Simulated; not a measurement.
## Mg(0001) + 1 ML S (top) / vacuum / Mg(0001): current against voltage

Aim: the current through Mg(0001) + 1 ML S (top) / vacuum / Mg(0001) against voltage, with the density solved under bias.

Main program and level: unnamed code; plane-wave DFT, PBE, PAW files; relaxation of a short slab with its outermost layers held, in the first sound run; inputs show where later runs differ.

## 1. The structure

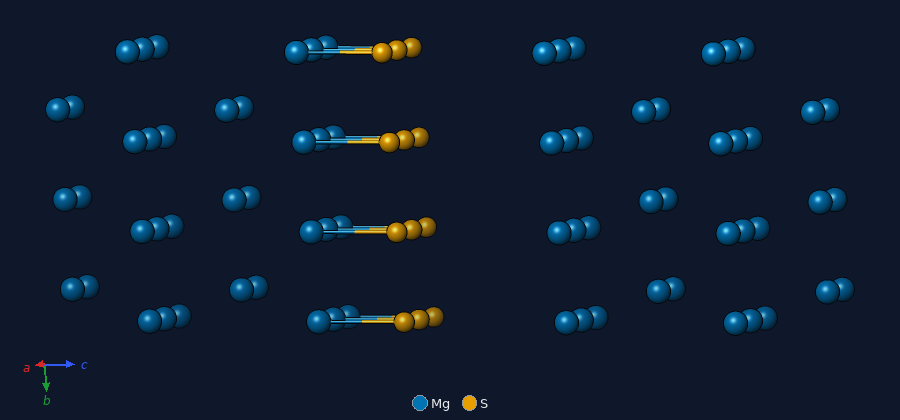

Start, viewed from the side, with the c axis across the page; magnesium blue, sulfur orange. 2×3×1 cells are drawn. Some periodic images of atoms are drawn too.

The cell holds 9 atoms: 8 Mg and 1 S. Cell: a = 3.209 Å, b = 3.209 Å, c = 38.266 Å, α = 90.0°, β = 90.0°, γ = 120.0°. It derives from Mg. Vacuum lies along c.

## 2. Relaxing the junction's middle

The distances at the junction aren't known in advance. A short slab of four layers a side finds them cheaply; its lowest layers are held, and so are the top ones, which fixes the distance between the electrodes.

The input, input.yaml:

```yaml
crystal:
  lattice:
    - [3.20927, 0.0, 0.0]
    - [-1.604635, 2.7793093476, 0.0]
    - [0.0, 0.0, 38.265625]
  atoms:
    - { symbol: Mg, position: [0.3333333333, 0.6666666667, 0.1567986933] }
    - { symbol: Mg, position: [0.0, 0.0, 0.2248797713] }
    - { symbol: Mg, position: [0.3333333333, 0.6666666667, 0.2929608493] }
    - { symbol: Mg, position: [0.0, 0.0, 0.3610419273] }
    - { symbol: S, position: [0.0, 0.0, 0.4298931482] }
    - { symbol: Mg, position: [0.0, 0.0, 0.560558726] }
    - { symbol: Mg, position: [0.3333333333, 0.6666666667, 0.628639804] }
    - { symbol: Mg, position: [0.0, 0.0, 0.696720882] }
    - { symbol: Mg, position: [0.3333333333, 0.6666666667, 0.76480196] }
kpoints:
  mp_grid: { grid: [9, 9, 1] }
hamiltonian:
  xc: pbe
scf:
  occupations: { method: fermi_dirac, width: 0.1 }
relax:
  f_tol: 0.03
  max_steps: 80
  constraints: [{ sites: [0, 1, 8, 7] }]
output:
  write_potential: true
  write_density: true
  volumetric_format: npy
```

Run with:

```bash
$ dft run input.yaml --threads 8 --pin off --max-ram 14336MiB --backend cpu --events-out ev --progress --plain --runs-dir out
```

Numbers of over 12 decimals in the logs are rounded to 6 here.

Output:

```text
Engine: dft, aarch64-unknown-linux-gnu
Pseudopotentials: kind: paw
Pseudopotential: Mg, paw, valence charge 10, recommended cutoff 420 eV (normal), Mg.paw
Pseudopotential: S, paw, valence charge 6, recommended cutoff 420 eV (normal), S.paw
Functional definition: PBE
  parameter kappa = 0.804
  parameter beta = 0.066725
  exchange = pbe_x(kappa = kappa, mu = beta*pi^2/3)
  correlation = pbe_c(beta = beta)
Crystal: 9 atoms, lattice volume = 341.312 Å³
Basis set: ecut = 420 eV, 6787 PW (Γ), exchange–correlation on 48×48×512 points (8 copies of the dense FFT grid, shifted against one another)
Bands: 52, of which v1, the nominal top of the filled ones, is band 43 counted from 1 (42 counted from 0)
Symmetry: 6 space group operations
Space group: P3m1 (ITA 156), of the structure as read, at distance tolerance 7.0e-5 Å
k-points: 12 of 81 (time reversal used)
Non-local potential: Mg, projectors of the file, l = 0: 3, l = 1: 2, l = 2: 1
Non-local potential: S, projectors of the file, l = 0: 2, l = 1: 2, l = 2: 2
PAW form: soft (Blöchl's): semilocal exchange-correlation on the pseudo side does not see the compensation charge
PAW one-centre angular grid: Mg, 110 points (default); XC on 64 Gauss nodes
PAW one-centre angular grid: S, 110 points (default); XC on 64 Gauss nodes
Initial density: superposition of atomic densities (neutral atoms: chi_scale 0, normalization atom), corrected by the library's trained network
Initial wavefunctions: pseudopotential atomic-orbital guess
Functional: x = pbe(κ = 0.804, μ = 0.219515), c = pbe(β = 0.066725)
SCF iter   1: F=—  HF=-16292.244966 eV  |F-HF|=—  |Δ(HF+E_count)|=         —  Δρ=2.06e-2  dr2=1.25e2  ethr=1.77e-3  ⟨swp⟩=13.5  Hψ=3093  notcnv=0  defer=1
preconditioner: auto → LDOS  [metal: Δε(μ)=0.036 eV  Ē_g=4.683 eV  σ=0.100 eV  W_gap=0.09  n_scr=26 (ndim 8)  ℏωp=9.0 eV  f_vac=0.329  D(μ)=5.04/eV (n_scr^D=18)  β→1.0]
SCF iter   2: F=—  HF=-16290.846535 eV  |F-HF|=—  |Δ(HF+E_count)|=    1.40e0  Δρ=2.80e-3  dr2=3.66e-1  ethr=1.77e-3  ⟨swp⟩=2.8  Hψ=876  notcnv=0  defer=3
SCF iter   3: F=—  HF=-16290.812765 eV  |F-HF|=—  |Δ(HF+E_count)|=   3.38e-2  Δρ=1.48e-3  dr2=3.23e-2  ethr=4.26e-4  ⟨swp⟩=2.6  Hψ=882  notcnv=0  defer=2
SCF iter   4: F=—  HF=-16290.810329 eV  |F-HF|=—  |Δ(HF+E_count)|=   2.44e-3  Δρ=5.69e-4  dr2=5.66e-3  ethr=3.76e-5  ⟨swp⟩=2.0  Hψ=795  notcnv=0  defer=2
SCF iter   5: F=—  HF=-16290.809715 eV  |F-HF|=—  |Δ(HF+E_count)|=   6.14e-4  Δρ=1.55e-4  dr2=9.09e-4  ethr=6.58e-6  ⟨swp⟩=2.0  Hψ=784  notcnv=0  defer=2
SCF iter   6: F=—  HF=-16290.809626 eV  |F-HF|=—  |Δ(HF+E_count)|=   8.86e-5  Δρ=3.87e-5  dr2=5.28e-5  ethr=1.06e-6  ⟨swp⟩=2.0  Hψ=686  notcnv=0  defer=2
SCF iter   7: F=-16290.809625 eV  HF=-16290.809625 eV  |F-HF|=9.02e-7  |Δ(HF+E_count)|=   7.64e-7  Δρ=8.06e-6  dr2=1.40e-6  ethr=2.62e-8  ⟨swp⟩=11.6  Hψ=4950  notcnv=0
SCF 1 converged in 7 iterations: F = -16290.809625 eV  dr2 = 1.40e-6
  greatest PAW one-centre occupation: 1.000 electrons in one spin orbital (limit 2), on the Mg atom at site 1 (counted from 0), in its partial waves of l = 0
relax step   1: F+E_penalty+E_count = -16290.80962460 eV  Δ(F+E_penalty+E_count) = +0.000e0 eV  max|allowed force component| = 9.721e-1 eV/Å  Δτ_max = 0.0000 Å  (7 SCF iters, dr2 threshold 2.25e-5 eV, accepted)
Initial density: handed on by an earlier stage of this run
Initial wavefunctions: those handed on with the density
iter 1 solved again at ethr=2.08e-4 eV; its pass at ethr=3.10e-3 eV (dr2=1.79e-1 eV) is discarded
SCF iter   1: F=—  HF=-16290.979074 eV  |F-HF|=—  |Δ(HF+E_count)|=         —  Δρ=3.92e-3  dr2=2.04e-1  ethr=2.08e-4  ⟨swp⟩=1.0  Hψ=1923  notcnv=0  defer=2
eigensolver tolerance schedule calibrated: the retry pair's looser diagonalisation under-reported the residual by θ = 0.13 (0.11/decade); ethr = c·dr2/N_el runs at the constant in force after the calibration composes with the one it found (an armed cap, an earlier calibration), c = 8.8e-2
preconditioner: auto → LDOS  [metal: Δε(μ)=0.028 eV  Ē_g=4.520 eV  σ=0.100 eV  W_gap=0.07  n_scr=26 (ndim 8)  ℏωp=9.0 eV  f_vac=0.334  D(μ)=5.85/eV (n_scr^D=20)  β→1.0]
SCF iter   2: F=—  HF=-16290.963305 eV  |F-HF|=—  |Δ(HF+E_count)|=   1.58e-2  Δρ=7.52e-4  dr2=1.71e-2  ethr=2.08e-4  ⟨swp⟩=2.0  Hψ=795  notcnv=0  defer=2
SCF iter   3: F=—  HF=-16290.963015 eV  |F-HF|=—  |Δ(HF+E_count)|=   2.90e-4  Δρ=2.37e-4  dr2=5.33e-4  ethr=1.75e-5  ⟨swp⟩=2.0  Hψ=789  notcnv=0  defer=2
SCF iter   4: F=—  HF=-16290.962905 eV  |F-HF|=—  |Δ(HF+E_count)|=   1.10e-4  Δρ=1.19e-4  dr2=2.47e-4  ethr=5.43e-7  ⟨swp⟩=2.5  Hψ=775  notcnv=0  defer=2
SCF iter   5: F=-16290.962857 eV  HF=-16290.962896 eV  |F-HF|=3.92e-5  |Δ(HF+E_count)|=   8.40e-6  Δρ=5.30e-5  dr2=4.72e-5  ethr=6.02e-8  ⟨swp⟩=10.3  Hψ=4494  notcnv=0
SCF 2 converged in 5 iterations: F = -16290.962857 eV  dr2 = 4.72e-5
  greatest PAW one-centre occupation: 1.000 electrons in one spin orbital (limit 2), on the Mg atom at site 3 (counted from 0), in its partial waves of l = 0
relax step   2: F+E_penalty+E_count = -16290.96285692 eV  Δ(F+E_penalty+E_count) = -1.532e-1 eV  max|allowed force component| = 3.665e-1 eV/Å  Δτ_max = 0.1939 Å  (5 SCF iters, dr2 threshold 5.91e-5 eV, accepted)
SCF iter   1: F=—  HF=-16290.984473 eV  |F-HF|=—  |Δ(HF+E_count)|=         —  Δρ=2.79e-3  dr2=1.36e-1  ethr=1.36e-3  ⟨swp⟩=4.3  Hψ=1398  notcnv=0
preconditioner: auto → LDOS  [metal: Δε(μ)=0.032 eV  Ē_g=4.738 eV  σ=0.100 eV  W_gap=0.08  n_scr=26 (ndim 8)  ℏωp=9.1 eV  f_vac=0.336  D(μ)=5.61/eV (n_scr^D=20)  β→1.0]
SCF iter   2: F=—  HF=-16290.977966 eV  |F-HF|=—  |Δ(HF+E_count)|=   6.51e-3  Δρ=4.93e-4  dr2=8.85e-3  ethr=1.59e-4  ⟨swp⟩=1.8  Hψ=761  notcnv=0  defer=1
SCF iter   3: F=—  HF=-16290.977914 eV  |F-HF|=—  |Δ(HF+E_count)|=   5.26e-5  Δρ=9.46e-5  dr2=1.45e-4  ethr=1.03e-5  ⟨swp⟩=1.8  Hψ=652  notcnv=0  defer=1
SCF iter   4: F=—  HF=-16290.978100 eV  |F-HF|=—  |Δ(HF+E_count)|=   1.86e-4  Δρ=2.78e-5  dr2=1.53e-5  ethr=1.69e-7  ⟨swp⟩=2.0  Hψ=773  notcnv=0
SCF iter   5: F=-16290.978099 eV  HF=-16290.978099 eV  |F-HF|=5.57e-7  |Δ(HF+E_count)|=   4.07e-7  Δρ=8.50e-6  dr2=7.64e-7  ethr=9.76e-9  ⟨swp⟩=11.0  Hψ=4988  notcnv=0
SCF 3 converged in 5 iterations: F = -16290.978099 eV  dr2 = 7.64e-7
relax step   3: F+E_penalty+E_count = -16290.97809855 eV  Δ(F+E_penalty+E_count) = -1.524e-2 eV  max|allowed force component| = 1.415e-1 eV/Å  Δτ_max = 0.1225 Å  (5 SCF iters, dr2 threshold 8.39e-6 eV, accepted)
[...]
relax step   4: F+E_penalty+E_count = -16290.98004072 eV  Δ(F+E_penalty+E_count) = -1.942e-3 eV  max|allowed force component| = 3.185e-2 eV/Å  Δτ_max = 0.0568 Å  (5 SCF iters, dr2 threshold 2.84e-6 eV, accepted)
SCF iter   1: F=—  HF=-16290.980077 eV  |F-HF|=—  |Δ(HF+E_count)|=         —  Δρ=1.73e-4  dr2=1.20e-3  ethr=1.32e-5  ⟨swp⟩=3.0  Hψ=1076  notcnv=0  defer=3
preconditioner: auto → LDOS  [metal: Δε(μ)=0.008 eV  Ē_g=4.680 eV  σ=0.100 eV  W_gap=0.02  n_scr=26 (ndim 8)  ℏωp=9.1 eV  f_vac=0.338  D(μ)=5.54/eV (n_scr^D=20)  β→1.0]
SCF iter   2: F=—  HF=-16290.980033 eV  |F-HF|=—  |Δ(HF+E_count)|=   4.47e-5  Δρ=4.15e-5  dr2=4.26e-5  ethr=1.40e-6  ⟨swp⟩=1.3  Hψ=724  notcnv=0  defer=3
SCF iter   3: F=—  HF=-16290.980166 eV  |F-HF|=—  |Δ(HF+E_count)|=   1.34e-4  Δρ=9.92e-6  dr2=1.28e-6  ethr=4.95e-8  ⟨swp⟩=2.0  Hψ=763  notcnv=0  defer=3
SCF iter   4: F=—  HF=-16290.980166 eV  |F-HF|=—  |Δ(HF+E_count)|=   3.23e-8  Δρ=3.41e-6  dr2=1.45e-7  ethr=1.16e-10  ⟨swp⟩=10.5  Hψ=4082  notcnv=0
SCF iter   5: F=-16290.980166 eV  HF=-16290.980166 eV  |F-HF|=9.34e-9  |Δ(HF+E_count)|=   3.92e-9  Δρ=1.14e-6  dr2=1.25e-8  ethr=1.16e-10  ⟨swp⟩=9.4  Hψ=3605  notcnv=0
SCF 5 converged in 5 iterations: F = -16290.980166 eV  dr2 = 1.25e-8
relax step   5: F+E_penalty+E_count = -16290.98016626 eV  Δ(F+E_penalty+E_count) = -1.255e-4 eV  max|allowed force component| = 6.399e-3 eV/Å  Δτ_max = 0.0111 Å  (5 SCF iters, accepted)
NSCF: frozen V_eff on 12 k-points
the band table was solved once a step of the walk had ended and its energy, with any forces and stress, was formed, with the checks that follow a solve (2966 applications of the Hamiltonian). They found nothing against the state; the energy, forces and stress were not computed again (output.eigenvalues in the input reference)
WARN: The output density's exchange-correlation potential varies sharply where the density is thin. Do not read a vacuum level from v_tot or v_xc, or from such a field of the output density. On a cell that repeats whose density bears no net charge and no dipole along the vacuum's axis use v_es (v_loc + v_h of the components); under efield.dipole_correction with no amplitude use v_es + v_field, which holds any externa [...]
SCF converged after 5 iterations
Free energy (F): -16290.980166 eV
Harris-Foulkes:  -16290.980166 eV  (|F-HF|=9.34e-9)
Internal energy: -16290.802063 eV  (E = F + TS)
E sigma→0 (E₀):  -16290.891115 eV
Entropy (-TS):   -0.178103 eV (-19.789 meV/atom)
Fermi energy:    1.815536 eV
--- Per-component energies (eV) ---
  E_band       = -3187.452591
  E_kinetic    = 698.949677
  E_local      = -54333.102420  (includes V_loc(G=0)·N_el)
  E_nonlocal   = 794.907873
  E_hartree    = 25129.656474
  E_xc         = -320.136267
  E_vxc        = -374.899321  (∫ρ·V_xc dr)
  E_paw        = -2941.037693  (= ΣΔE_a)
  E_vpaw       = -232.625082  (= ΣTr[D̂ρ^β])
  E_aug_tail   = -0.000026  (compensation charges beyond the density's cutoff)
  E_ewald      = 14679.960320
  E_smearing   = -0.178103  (= −TS)
  E_closure    = -0.000000  (closes the sum)
  Σ components = -16290.980166   (vs F -16290.980166, Δ=0.00e0)
--- Forces (eV/Å), atoms counted from 1 ---
  atom   1  Mg     0.00000000    -0.00000000    -0.01112840
  atom   2  Mg     0.00000000     0.00000000     0.04802314
  atom   3  Mg     0.00000000    -0.00000000    -0.00639935
  atom   4  Mg     0.00000000     0.00000000     0.00333573
  atom   5  S     -0.00000000     0.00000000    -0.00000330
  atom   6  Mg     0.00000000     0.00000000    -0.00004471
  atom   7  Mg     0.00000000    -0.00000000     0.00002126
  atom   8  Mg     0.00000000     0.00000000    -0.07399278
  atom   9  Mg     0.00000000    -0.00000000     0.04019538
  max |Σ_I F_I| component: 6.96e-6 eV/Å
--- Band table (eV; the first three rows and the last of 12) ---
  k-point 0: bands = [... 39 lower, -1.5112, -0.9141, 0.0072, 0.8832, 2.1106, 3.1257, 3.1295, 3.1295, ... 5 higher]
  k-point 1: bands = [... 39 lower, -1.3171, -0.6780, 0.2097, 1.1070, 2.1479, 2.5189, 2.9636, 3.3502, ... 5 higher]
  k-point 2: bands = [... 39 lower, -0.7561, 0.0235, 0.5877, 0.9512, 1.7799, 2.5847, 2.9534, 3.9997, ... 5 higher]
  k-point 11: bands = [... 39 lower, 1.5252, 1.5283, 1.5481, 2.1623, 2.1940, 2.2306, 2.2356, 2.2413, ... 5 higher]
--- Relaxed structure (5 steps of the walk, 5 accepted, 0 SCFs on fresh bases) ---
  F+E_penalty+E_count = -16290.98016626 eV   max|allowed force component| = 6.399e-3 eV/Å
  atoms:
    - { symbol: Mg, position: [0.333333, 0.666667, 0.1567986933] }
    - { symbol: Mg, position: [0.0, -2.375785896462145e-17, 0.224880] }
    - { symbol: Mg, position: [0.333333, 0.666667, 0.292100] }
    - { symbol: Mg, position: [-2.160037563275777e-18, -2.375785896462145e-17, 0.358594] }
    - { symbol: S, position: [-8.455364024318811e-18, -2.375785896462145e-17, 0.420312] }
    - { symbol: Mg, position: [-1.590201140120157e-18, -2.375785896462145e-17, 0.558757] }
    - { symbol: Mg, position: [0.333333, 0.666667, 0.628784] }
    - { symbol: Mg, position: [0.0, -2.375785896462145e-17, 0.696720882] }
    - { symbol: Mg, position: [0.333333, 0.666667, 0.76480196] }
```

The job ended after 10 s (8 threads of Arm Neoverse V2, shared host; peak memory 1 GiB; 73 s of CPU time).

Step by step:

```csv
step,energy less that of the first step (eV),largest force component (eV/Å)
1,0.0000,0.9721
2,-0.1532,0.3665
3,-0.1685,0.1415
4,-0.1704,0.0318
5,-0.1705,0.0064
```

The run keeps the 6 symmetry operations that it works with, so distortions that break them were not tested.

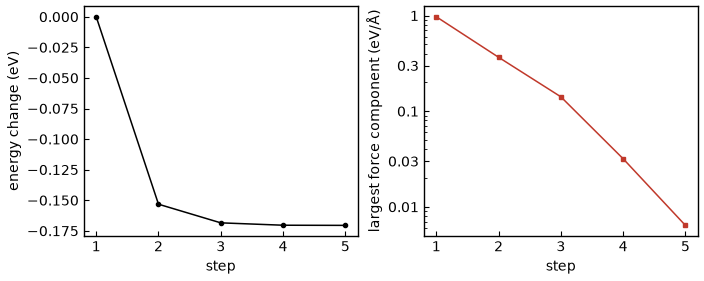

Energy and largest force along the relaxation.

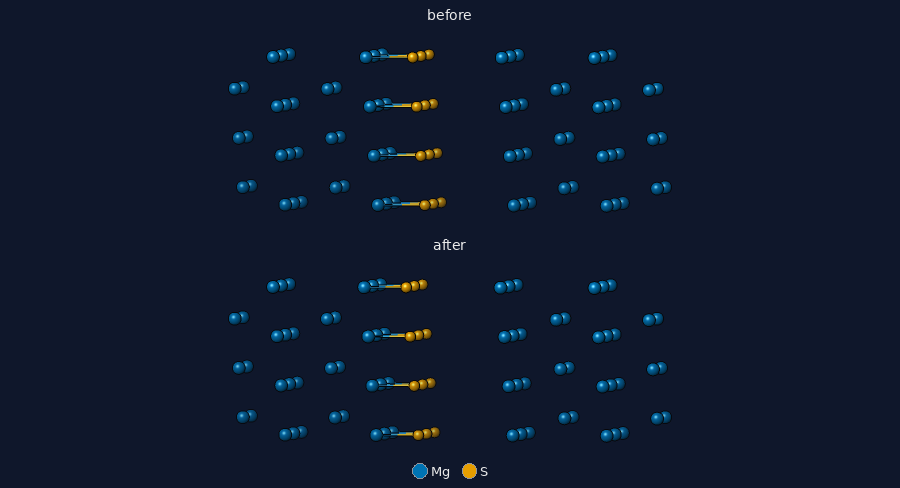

Before and after, at one scale.

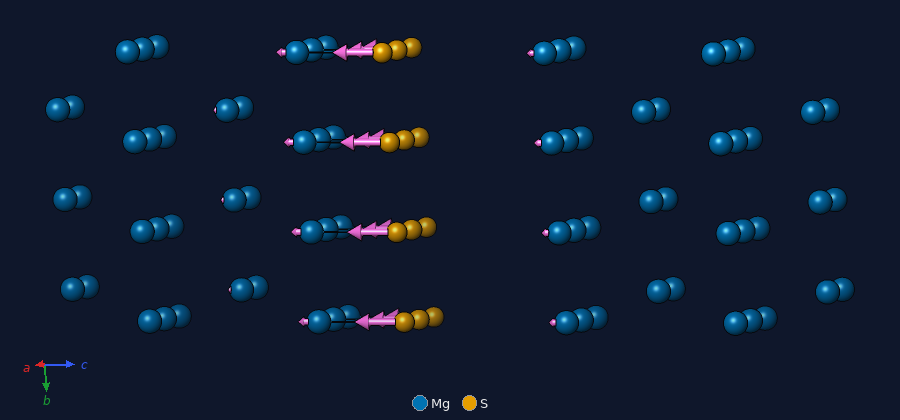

Displacements in the relaxation, exaggerated; the longest in the cell stands for 0.37 Å. 2×3×1 cells are drawn. Some periodic images of atoms are drawn too.

The atoms that moved most (Å):

```csv
atom,dx,dy,dz,length
S5,0.000,0.000,-0.367,0.367
Mg4,0.000,0.000,-0.094,0.094
Mg6,0.000,0.000,-0.069,0.069
Mg3,0.000,0.000,-0.033,0.033
Mg7,0.000,0.000,0.006,0.006
```

Numbers from this step:

| Item | Value |
| --- | --- |
| free energy | -16290.9802 eV |
| energy at zero smearing | -16290.8911 eV |
| Fermi energy | 1.816 eV |

The largest force component on a free atom ends at 0.0064 eV/Å, under the tolerance of 0.03, after 5 steps.

(Part 1 of 2 ends here.)

[Logs are printed without paths, hosts, clocks, repeated set-up lines and the standing remarks that a program may print on its own settings, such as how far it seeks lower states.]

[Hosts, paths, dates, database ids (printed as entryN), source tags and the programs' standing remarks are cut or masked in the printed files.]
